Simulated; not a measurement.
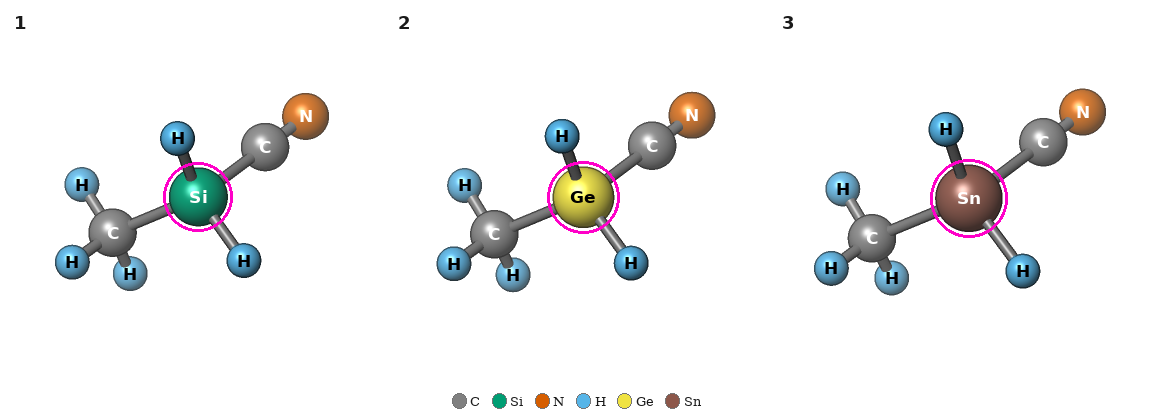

3 molecules with one skeleton, seen from the same side and at one scale; the atom that differs is circled. Each species is neutral and a spin singlet. Computed geometries: PBE0-D4/def2-TZVP optimisations, one conformation each. Properties computed with an electronic-structure code. Elements past Kr carry core potentials.

One atom differs, called X below: Si in panel 1, Ge in panel 2, Sn in panel 3. Their formulas are C2H5NSi (`C[SiH2]C#N`), C2H5GeN (`[CH3][GeH2][C]#N`), C2H5NSn (`[CH3][SnH2][C]#N`).

**Rank them by the HOMO energy (Kohn–Sham orbital), lowest first (B3LYP-D4/def2-TZVPP).**

1 (Si), 2 (Ge), 3 (Sn).

**Rank them by the HOMO–LUMO gap, lowest first (B3LYP-D4/def2-TZVPP).**

3 (Sn), 1 (Si), 2 (Ge).

Give the values. With PBE0-D4/def2-TZVP: mean length of X–C (Å), mean length of X–H (Å), angle C–X–C (°), harmonic zero-point energy (kJ/mol). With B3LYP-D4/def2-TZVPP: dipole moment (D), HOMO energy (Kohn–Sham orbital) (eV), HOMO–LUMO gap (eV).

| quantity | 1 (Si) | 2 (Ge) | 3 (Sn) |
| --- | --- | --- | --- |
| mean length of X–C (Å) | 1.857 | 1.937 | 2.124 |
| mean length of X–H (Å) | 1.482 | 1.532 | 1.701 |
| angle C–X–C (°) | 108.8 | 107.6 | 106.0 |
| dipole moment (D) | 3.99 | 4.33 | 4.73 |
| HOMO energy (Kohn–Sham orbital) (eV) | −9.29 | −9.10 | −8.79 |
| HOMO–LUMO gap (eV) | 8.54 | 8.62 | 8.08 |
| harmonic zero-point energy (kJ/mol) | 163.1 | 159.5 | 151.4 |

Wall time of the runs with 9 atoms in the input: B3LYP-D4/def2-TZVPP single point (3 runs), 3.7 to 8.1 s each; PBE0-D4/def2-TZVP relaxation (3 runs), 15 to 23 s each; PBE0-D4/def2-TZVP vibrational analysis (3 runs), 89 s to 4.5 min each. They ran on 2 threads of AMD EPYC 7R13 (where recorded). Each time covers all that its run computed. Some hosts were shared with other jobs. The program was a development build.
